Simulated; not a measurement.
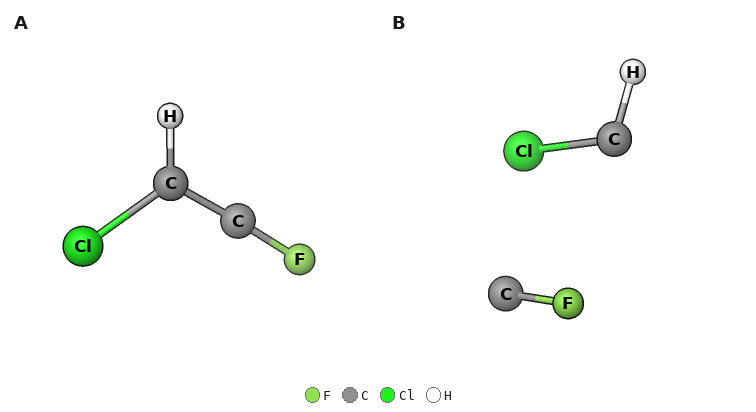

2 stationary structures of one formula. State: charge +1, singlet. Geometries: PBE0-D4/def2-TZVP. Electronic energies: RHF-CCSD(T) (frozen core)/def2-TZVPP, without zero-point energy. No frequency run is at hand to confirm each as a minimum.

Which is lowest in energy, and by how much?

A is lowest (Cs); B lies 336.7 kJ/mol above it (Cs).

Give E(B) − E(A) in kJ/mol at these levels too: ωB97M-V/def2-TZVPP; RHF-CCSD(T) (frozen core)/def2-TZVPP; PBE0-D4/def2-TZVP; B3LYP-D4/def2-TZVPP; r2SCAN-D4/def2-TZVPP; PBE-D4/def2-TZVPP; PBE0-D4/def2-TZVPP.

```json
{"level": "ωB97M-V/def2-TZVPP", "E(B) − E(A) (kJ/mol)": "+343.5"}
{"level": "RHF-CCSD(T) (frozen core)/def2-TZVPP", "E(B) − E(A) (kJ/mol)": "+336.7"}
{"level": "PBE0-D4/def2-TZVP", "E(B) − E(A) (kJ/mol)": "+367.9"}
{"level": "B3LYP-D4/def2-TZVPP", "E(B) − E(A) (kJ/mol)": "+346.5"}
{"level": "r2SCAN-D4/def2-TZVPP", "E(B) − E(A) (kJ/mol)": "+352.2"}
{"level": "PBE-D4/def2-TZVPP", "E(B) − E(A) (kJ/mol)": "+352.1"}
{"level": "PBE0-D4/def2-TZVPP", "E(B) − E(A) (kJ/mol)": "+367.9"}
```

Time and hardware: 14 timed runs behind this (inputs of 5 atoms) took 1.4 to 50 s of wall time each (median 2.5 s), on 2 threads of Intel Xeon Platinum 8259CL. Of these: PBE-D4/def2-TZVPP (2 runs), 1.4 to 1.8 s each; PBE0-D4/def2-TZVP (2 runs), 25 to 50 s each. This isn't a like-for-like benchmark. The hosts were shared, and the program was a development build.
